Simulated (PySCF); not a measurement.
```xyz
2

Ra    0.0000    0.0000   -0.1225
B     0.0000    0.0000    2.5145
```

These are results of PBE0/cc-pVTZ-DK/X2C, spin-free X2C-1e, Gaussian nucleus, at a bond length of 2.637 Å (PySCF 2.14.0), not measurements.

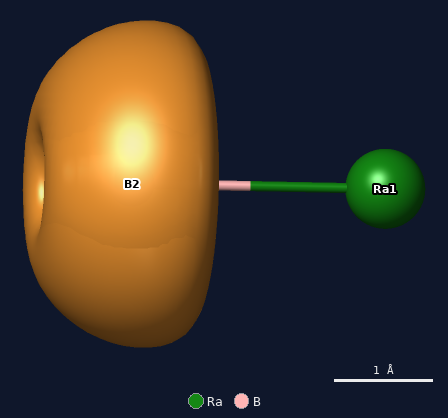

RaB (quartet). Isosurface of the ELF at 0.8 (orange), seen from one side. Only the valence region is drawn (cores and ρ < 0.01 e/Å³ removed).

**Where are the electrons localised?**

The ELF exceeds this value in one region wrapped around B (its valence shell). Along the contacts the grid gives the following. Ra–B (2.64 Å): the ELF peaks at about 0.60 in the valence shell of B, 0.8 Å from its nucleus, and is about 0.25 at the midpoint.
